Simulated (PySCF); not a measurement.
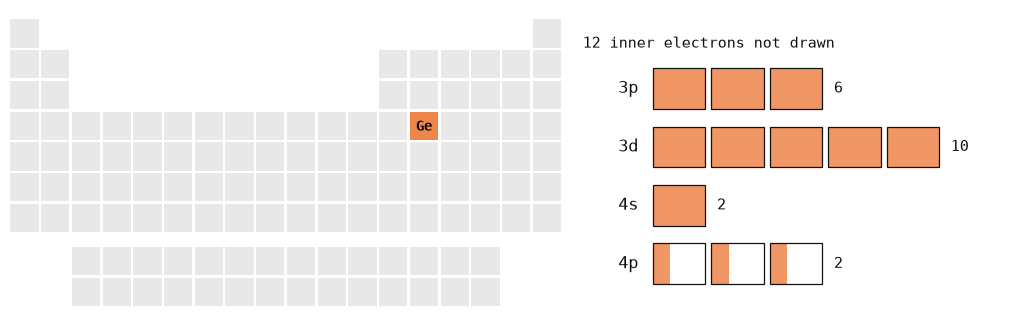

Left, the place of germanium in the periodic table; right, the outer shells of the nominal configuration: a box for each of the 2l + 1 orbitals, shaded by the share of the shell that is filled, with the electron count at the right.

**Run report: Ge, atomic calculation**

Ge, configuration 1s2 2s2 2p6 3s2 3p6 3d10 4s2 4p2, multiplicity 3. Level asked for: unrestricted MN15, aug-cc-pVDZ-PP with ECP10, scalar-relativistic core potential (PySCF).

### The input
```python
from pyscf import gto, scf, dft, mp, cc
import basis_set_exchange as bse
txt = bse.get_basis("aug-cc-pVDZ-PP", elements=["Ge"], fmt="nwchem", header=False)
cut = txt.index("\nECP")
mol = gto.M(atom="Ge 0 0 0", charge=0, spin=2, symmetry="D2h",
            basis=gto.basis.parse(txt[:cut]),
            ecp={"Ge": gto.basis.parse_ecp(txt[cut:])})
mf = dft.UKS(mol, xc="MN15")
mf.irrep_nelec = {'Ag': (4, 4), 'B1g': (1, 1), 'B2g': (1, 1), 'B3g': (1, 1), 'B1u': (2, 1), 'B2u': (2, 1), 'B3u': (1, 1)}
mf.kernel()
```

The script is an equivalent of what the driver set up; the driver computed the properties (radii, ⟨L²⟩, response) afterwards. It also set what the script leaves out: max_cycle = 2, guess = 1e. It held the occupations shell by shell, which the script's counts by irreducible representation don't always enforce.

Launched within a batch (the task file carries these settings):
```bash
OMP_NUM_THREADS=1 python <driver script> TASK.json OUT
```

### The program's output (extracts)
```
damping factor = 0
level_shift factor = 0
DIIS = <class 'pyscf.scf.diis.CDIIS'>
diis_start_cycle = 1
diis_space = 10
diis_damp = 0
SCF conv_tol = 1e-09
SCF conv_tol_grad = None
number electrons alpha = 12  beta = 10
irrep_nelec {'Ag': (4, 4), 'B1g': (1, 1), 'B2g': (1, 1), 'B3g': (1, 1), 'B1u': (2, 1), 'B2u': (2, 1), 'B3u': (1, 1)}
XC functionals = MN15
    H. S. Yu, X. He, S. L. Li, and D. G. Truhlar.,  Chem. Sci. 7, 5032-5051 (2016)
    H. S. Yu, X. He, S. L. Li, and D. G. Truhlar.,  Chem. Sci. 7, 5032-5051 (2016)
alpha HOMO (B2u) = -0.00991438848891418  LUMO (B3u) = 0.0341139171730311
  HOMO = -0.00991438848891  LUMO = 0.0336561599081  gap/eV = 1.18562
cycle= 1 E= -294.293648533709  delta_E= -1.49  |g|= 1.48  |ddm|= 15.1
alpha HOMO (B2u) = -0.338840374092835  LUMO (B3u) = -0.251011368525199
  HOMO = -0.338840374093  LUMO = -0.251011368525  gap/eV = 2.38995
cycle= 2 E= -294.758588045191  delta_E= -0.465  |g|= 0.53  |ddm|= 3.04
SCF not converged.
SCF energy = -294.758588045191 after 2 cycles  <S^2> = 2.0015512  2S+1 = 3.001034
```

### Outcome

- outcome: not converged
- total energy (valence electrons, under a core potential): −294.758588 hartree
- ⟨S²⟩: 2.002
- ⟨L²⟩: 2.01
- SCF iterations: 2
- hardware: 1 thread of Arm Neoverse N1, 40 GiB of memory available, shared host

### What went wrong

One thing in this input was made wrong on purpose: too few SCF iterations. The run did not meet its convergence test in 2 iterations, so its last values are not results.

Cost: the PySCF run behind this lasted 0.43 s of wall time on one thread of Arm Neoverse N1. The machine was shared with other jobs, which can slow a run. Work shared with other runs, such as the integrals, isn't counted.
